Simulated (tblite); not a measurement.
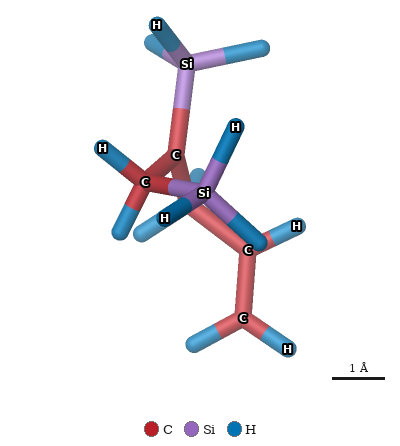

Figure 1. The input geometry (stick view, seen at an oblique angle). Bond lengths as drawn: C–C 1.35 to 1.52 Å, C–H 1.07 to 1.11 Å, C–Si 1.82 to 1.88 Å and H–Si 1.48 to 1.49 Å.

## Geometry relaxation of C$_{5}$H$_{13}$Si$_{2}$

C$_{5}$H$_{13}$Si$_{2}$, multiplicity 2, computed with GFN2-xTB geometry optimisation, gas phase (tblite 0.8.0).

It belongs to a series of runs on one base structure; here: H removed from sp3 C.

What the program printed:
```
step      E/eV     max force
  0    -562.87368    1.853
  1    -562.95708    1.374
  2    -562.98327    0.397
  3    -562.99252    0.273
  4    -563.00759    0.293
  5    -563.01375    0.281
  6    -563.01953    0.132
  7    -563.02165    0.111
  8    -563.02360    0.114
  9    -563.02559    0.126
 10    -563.02806    0.120
 11    -563.03038    0.112
 12    -563.03237    0.103
 13    -563.03401    0.112
 14    -563.03550    0.089
 15    -563.03700    0.090
 16    -563.03863    0.090
 17    -563.04050    0.100
 18    -563.04251    0.113
 19    -563.04435    0.103
 20    -563.04600    0.097
 21    -563.04783    0.110
 22    -563.05025    0.143
 23    -563.05308    0.155
 24    -563.05558    0.136
 25    -563.05735    0.115
 26    -563.05867    0.090
 27    -563.05982    0.094
 28    -563.06085    0.083
 29    -563.06179    0.077
 30    -563.06275    0.080
 31    -563.06371    0.090
 32    -563.06451    0.072
 33    -563.06507    0.044
 34    -563.06551    0.049
 35    -563.06591    0.046
 36    -563.06627    0.046
 37    -563.06652    0.034
 38    -563.06670    0.028
 39    -563.06686    0.029
 40    -563.06704    0.033
 41    -563.06720    0.033
 42    -563.06734    0.024
 43    -563.06746    0.025
 44    -563.06758    0.027
 45    -563.06772    0.030
 46    -563.06787    0.032
 47    -563.06802    0.030
 48    -563.06818    0.025
 49    -563.06833    0.028
 50    -563.06848    0.030
 51    -563.06862    0.032
 52    -563.06883    0.039
 53    -563.06915    0.046
 54    -563.06959    0.043
 55    -563.07010    0.048
 56    -563.07061    0.052
 57    -563.07111    0.053
 58    -563.07174    0.067
 59    -563.07263    0.085
 60    -563.07373    0.084
 61    -563.07482    0.073
 62    -563.07579    0.074
 63    -563.07665    0.069
 64    -563.07739    0.059
 65    -563.07812    0.064
 66    -563.07871    0.044
 67    -563.07889    0.054
 68    -563.07928    0.042
 69    -563.07953    0.037
 70    -563.08010    0.033
 71    -563.08062    0.041
 72    -563.08114    0.045
 73    -563.08142    0.031
 74    -563.08159    0.031
 75    -563.08175    0.031
 76    -563.08191    0.029
 77    -563.08211    0.034
 78    -563.08227    0.030
 79    -563.08241    0.029
 80    -563.08255    0.026
 81    -563.08273    0.033
 82    -563.08288    0.027
 83    -563.08304    0.026
 84    -563.08322    0.029
 85    -563.08348    0.050
 86    -563.08390    0.071
 87    -563.08447    0.072
 88    -563.08504    0.044
 89    -563.08546    0.040
 90    -563.08580    0.038
 91    -563.08615    0.075
 92    -563.08671    0.070
 93    -563.08796    0.045
 94    -563.08851    0.045
 95    -563.08880    0.038
 96    -563.08905    0.031
 97    -563.08938    0.038
 98    -563.08971    0.034
 99    -563.09001    0.042
100    -563.09027    0.036
101    -563.09051    0.038
102    -563.09073    0.031
103    -563.09088    0.029
104    -563.09103    0.025
105    -563.09114    0.027
106    -563.09123    0.027
107    -563.09134    0.031
108    -563.09149    0.033
109    -563.09167    0.028
110    -563.09184    0.029
111    -563.09198    0.024
112    -563.09211    0.021
113    -563.09226    0.024
114    -563.09245    0.030
115    -563.09265    0.032
116    -563.09289    0.034
117    -563.09319    0.030
118    -563.09347    0.033
119    -563.09374    0.027
120    -563.09393    0.026
121    -563.09409    0.027
122    -563.09428    0.039
123    -563.09451    0.042
124    -563.09470    0.029
125    -563.09481    0.020
126    -563.09489    0.035
127    -563.09497    0.025
128    -563.09512    0.018
129    -563.09520    0.019
130    -563.09534    0.023
131    -563.09545    0.026
132    -563.09561    0.027
133    -563.09579    0.027
134    -563.09598    0.025
135    -563.09618    0.033
136    -563.09644    0.037
137    -563.09677    0.034
138    -563.09709    0.033
139    -563.09732    0.029
140    -563.09748    0.023
141    -563.09763    0.024
142    -563.09778    0.031
143    -563.09793    0.027
144    -563.09806    0.028
145    -563.09818    0.023
146    -563.09830    0.021
147    -563.09837    0.022
148    -563.09845    0.022
149    -563.09854    0.019
150    -563.09861    0.015
151    -563.09867    0.017
152    -563.09871    0.015
153    -563.09874    0.012
154    -563.09877    0.012
155    -563.09880    0.012
156    -563.09882    0.011
157    -563.09884    0.008
```

Trajectory as extended XYZ (Å, eV, eV/Å), 5 of the 158 frames kept, from step=0 to step=157:
```
20
Properties=species:S:1:pos:R:3:forces:R:3 step=0 energy=-562.87368
C    -2.1323   -1.9209    0.2613    0.3000   1.0390  -0.4750
C    -1.7898   -0.7361   -0.2780   -0.2610  -1.4410   1.1350
C    -1.3355    0.4461    0.5366   -0.3150   0.1610  -0.2370
C     0.0785    0.8282    0.2294    0.6500  -1.0040   0.7670
Si    0.4396    2.4269   -0.5609    0.2230   0.8090  -0.5900
C     1.2002   -0.0457    0.7540   -1.0180   0.7600   0.9220
Si    2.0673   -1.1615   -0.4889    0.4240  -0.5680  -0.7340
H    -2.1195   -2.0854    1.3380   -0.0050   0.0170  -0.4390
H    -2.4477   -2.7441   -0.3729    0.0820   0.1830   0.2860
H    -1.8259   -0.6216   -1.3450    0.0940   0.1980  -0.1780
H    -1.4494    0.2527    1.6069    0.0550  -0.3250   0.0470
H    -2.0374    1.2720    0.3174    0.4020  -0.0550  -0.1060
H    -0.3174    3.5075    0.1272    0.1280  -0.1690  -0.2010
H     0.0357    2.3683   -1.9944    0.0650   0.1430   0.2600
H     1.8902    2.7228   -0.4800   -0.2980  -0.0550  -0.0190
H     0.8200   -0.6804    1.5766   -0.0020   0.0940  -0.3310
H     1.9686    0.5915    1.2314   -0.2240  -0.1300  -0.3760
H     2.6693   -0.3560   -1.5729   -0.1240  -0.0960   0.2170
H     3.1532   -1.9167    0.1958   -0.2970   0.2260  -0.1100
H     1.1272   -2.1369   -1.0846    0.1230   0.2130   0.1650
20
Properties=species:S:1:pos:R:3:forces:R:3 step=39 energy=-563.06686
C    -2.0242   -1.9209    0.2093   -0.0040  -0.0040   0.0030
C    -1.6548   -0.7417   -0.2553   -0.0190   0.0090  -0.0090
C    -1.3188    0.4425    0.6034    0.0140   0.0030   0.0040
C     0.0984    0.8701    0.3802    0.0160  -0.0070   0.0040
Si    0.4583    2.3969   -0.6060   -0.0020  -0.0190   0.0120
C     1.1565   -0.0273    0.8691    0.0010   0.0230   0.0130
Si    1.9096   -1.1397   -0.5148   -0.0140   0.0080   0.0120
H    -2.1416   -2.1028    1.2654    0.0160  -0.0100   0.0070
H    -2.2387   -2.7522   -0.4411   -0.0030   0.0030  -0.0070
H    -1.5481   -0.5781   -1.3195    0.0050   0.0170  -0.0120
H    -1.4763    0.1707    1.6534   -0.0010   0.0030   0.0070
H    -1.9955    1.2649    0.3545    0.0020   0.0000  -0.0050
H    -0.3054    3.5254   -0.0539   -0.0170  -0.0060  -0.0070
H     0.0788    2.2677   -2.0251    0.0100  -0.0020   0.0130
H     1.8924    2.6895   -0.5299   -0.0070  -0.0090   0.0040
H     0.7868   -0.6793    1.6649    0.0030   0.0200  -0.0210
H     1.9931    0.5524    1.2651    0.0020  -0.0030  -0.0060
H     2.4400   -0.2706   -1.5632   -0.0060   0.0010  -0.0160
H     2.9981   -1.9186    0.0805    0.0080  -0.0090   0.0160
H     0.8863   -2.0381   -1.0399   -0.0040  -0.0190  -0.0090
20
Properties=species:S:1:pos:R:3:forces:R:3 step=78 energy=-563.08227
C    -1.9031   -1.8691    0.0432   -0.0010   0.0100  -0.0110
C    -1.7098   -0.6007   -0.2704    0.0110   0.0030  -0.0110
C    -1.2987    0.4588    0.7098   -0.0030  -0.0090   0.0090
C     0.1060    0.8853    0.4196   -0.0020  -0.0050   0.0000
Si    0.4352    2.3721   -0.6352    0.0040  -0.0050   0.0110
C     1.1901    0.0084    0.8802    0.0020  -0.0050  -0.0050
Si    1.8120   -1.2506   -0.4468    0.0060  -0.0010   0.0020
H    -1.8118   -2.2197    1.0589   -0.0230  -0.0160  -0.0120
H    -2.1620   -2.6083   -0.6970   -0.0120   0.0050   0.0190
H    -1.7921   -0.2649   -1.2950   -0.0070   0.0020  -0.0230
H    -1.3807    0.0550    1.7238    0.0110   0.0010   0.0240
H    -1.9743    1.3130    0.6151    0.0060   0.0030   0.0010
H    -0.5961    3.3783   -0.3534    0.0080  -0.0110  -0.0050
H     0.4068    2.1039   -2.0852    0.0030  -0.0090   0.0020
H     1.7665    2.8940   -0.3037   -0.0150  -0.0030  -0.0110
H     0.8867   -0.5692    1.7569    0.0100   0.0120   0.0080
H     2.0670    0.6023    1.1470   -0.0060  -0.0040   0.0040
H     2.1869   -0.5101   -1.6496   -0.0030   0.0050   0.0000
H     2.9855   -1.9255    0.1165    0.0060   0.0150   0.0000
H     0.7809   -2.2424   -0.7377    0.0050   0.0120  -0.0020
20
Properties=species:S:1:pos:R:3:forces:R:3 step=118 energy=-563.09347
C    -2.0015   -1.7813   -0.1211    0.0040   0.0040  -0.0060
C    -1.7428   -0.4957   -0.2760   -0.0090   0.0040   0.0140
C    -1.2349    0.3997    0.8175   -0.0060   0.0150   0.0120
C     0.1435    0.8654    0.4705   -0.0100   0.0000  -0.0080
Si    0.3887    2.2881   -0.6908   -0.0020  -0.0040   0.0130
C     1.2788    0.0527    0.9228   -0.0050   0.0210   0.0040
Si    1.8371   -1.2693   -0.3693    0.0310   0.0090  -0.0070
H    -1.9002   -2.2684    0.8357    0.0050  -0.0060  -0.0140
H    -2.3315   -2.4007   -0.9380   -0.0180  -0.0050  -0.0030
H    -1.8517   -0.0185   -1.2411    0.0160  -0.0100   0.0110
H    -1.2419   -0.1451    1.7671    0.0120   0.0070  -0.0240
H    -1.9022    1.2633    0.9032   -0.0040  -0.0170  -0.0090
H    -0.7979    3.1470   -0.6372   -0.0020   0.0030   0.0160
H     0.5845    1.8904   -2.0971    0.0060  -0.0010  -0.0060
H     1.5836    3.0299   -0.2710    0.0070   0.0100  -0.0160
H     1.0471   -0.4668    1.8558    0.0170  -0.0210  -0.0020
H     2.1533    0.6838    1.0933   -0.0020   0.0140  -0.0040
H     2.0548   -0.6062   -1.6537   -0.0090  -0.0010   0.0130
H     3.0989   -1.8403    0.1116   -0.0090  -0.0070   0.0100
H     0.8292   -2.3175   -0.4854   -0.0240  -0.0150   0.0070
20
Properties=species:S:1:pos:R:3:forces:R:3 step=157 energy=-563.09884
C    -2.0707   -1.7420   -0.2357    0.0030   0.0000  -0.0010
C    -1.7364   -0.4670   -0.3059    0.0040  -0.0010   0.0020
C    -1.1669    0.3262    0.8360    0.0000  -0.0010   0.0040
C     0.1802    0.8631    0.4705    0.0000   0.0000  -0.0020
Si    0.3337    2.2878   -0.7031   -0.0010   0.0050  -0.0030
C     1.3637    0.1244    0.9236   -0.0010  -0.0060  -0.0030
Si    1.8429   -1.3092   -0.2782    0.0000   0.0000   0.0000
H    -1.9772   -2.3045    0.6796    0.0000   0.0010  -0.0010
H    -2.4601   -2.2789   -1.0844   -0.0010   0.0020  -0.0030
H    -1.8372    0.0819   -1.2328    0.0000   0.0020   0.0060
H    -1.1105   -0.3056    1.7270   -0.0040   0.0010  -0.0010
H    -1.8474    1.1605    1.0408    0.0010  -0.0050   0.0000
H    -0.8938    3.0858   -0.6231    0.0000   0.0040  -0.0010
H     0.5250    1.8928   -2.1116   -0.0040  -0.0010   0.0020
H     1.4962    3.0965   -0.3173    0.0070   0.0010  -0.0030
H     1.2066   -0.3208    1.9098    0.0000   0.0060  -0.0010
H     2.2300    0.7858    0.9804   -0.0060  -0.0040   0.0030
H     2.0255   -0.7504   -1.6158    0.0000  -0.0030   0.0030
H     3.0974   -1.8909    0.2081    0.0010   0.0050  -0.0010
H     0.7937   -2.3247   -0.2709    0.0020  -0.0050   0.0000
```

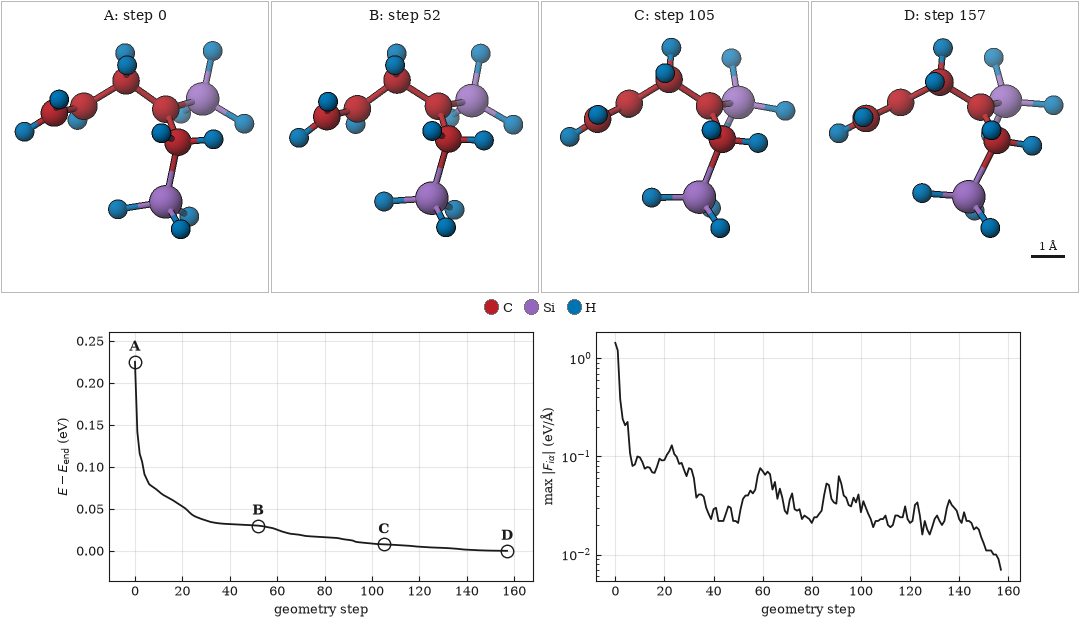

Figure 2. Frames of the relaxation (ball-and-stick view, seen at a tilt) above the curves, on which the letters mark them (steps are counted from 0).

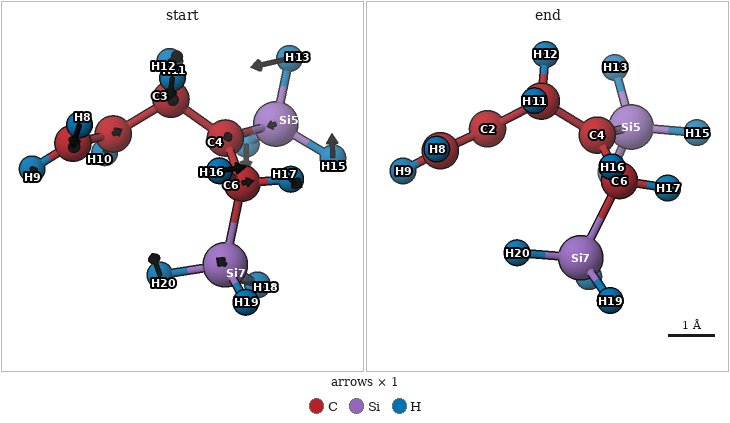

Figure 3. Before (left) and after (right) the relaxation, at one scale (ball-and-stick view, seen at a tilt). The black arrows give the displacements, at true length. The largest move after the best rigid fit is that of H13, 1.04 Å. Largest moves by element: H 1.04 Å, C 0.50 Å, Si 0.32 Å. Among the contacts that change: C6–Si7 1.882 → 1.931 Å, C4–C6 1.516 → 1.467 Å, C4–Si5 1.820 → 1.852 Å, C1–C2 1.346 → 1.320 Å. Among the angles that change: C4–Si5–H14 109.2° → 114.2°, C4–C6–Si7 117.0° → 112.4°, H16–C6–H17 104.4° → 108.3°. The energy falls by 0.225 eV in 157 geometry steps. The largest force component goes from 1.4 to 0.007 eV/Å. (Atoms are counted from 1 in the order of the input.)

The run was set up as follows.

Input:
```
{"job": {"kind": "relax", "xc": "GFN2-xTB", "basis": "xTB"}, "charge": 0, "multiplicity": 2}
C     -2.132300    -1.920900     0.261300
C     -1.789800    -0.736100    -0.278000
C     -1.335500     0.446100     0.536600
C      0.078500     0.828200     0.229400
Si     0.439600     2.426900    -0.560900
C      1.200200    -0.045700     0.754000
Si     2.067300    -1.161500    -0.488900
H     -2.119500    -2.085400     1.338000
H     -2.447700    -2.744100    -0.372900
H     -1.825900    -0.621600    -1.345000
H     -1.449400     0.252700     1.606900
H     -2.037400     1.272000     0.317400
H     -0.317400     3.507500     0.127200
H      0.035700     2.368300    -1.994400
H      1.890200     2.722800    -0.480000
H      0.820000    -0.680400     1.576600
H      1.968600     0.591500     1.231400
H      2.669300    -0.356000    -1.572900
H      3.153200    -1.916700     0.195800
H      1.127200    -2.136900    -1.084600
```

The first line tells a small driver script what to run in tblite; the rest is the geometry in Å.

Launch command:
```bash
OMP_NUM_THREADS=1 python <driver script> task.json out
```

Results in brief:

| quantity | value |
| --- | --- |
| outcome | converged |
| total energy | −563.0988 eV |
| hardware | 1 CPU thread, shared host |
| wall time | 4.1 s |
| peak memory | 0.18 GiB |

Hardware used: one thread of Intel Xeon at 2.5 GHz. The machine was shared with other jobs.
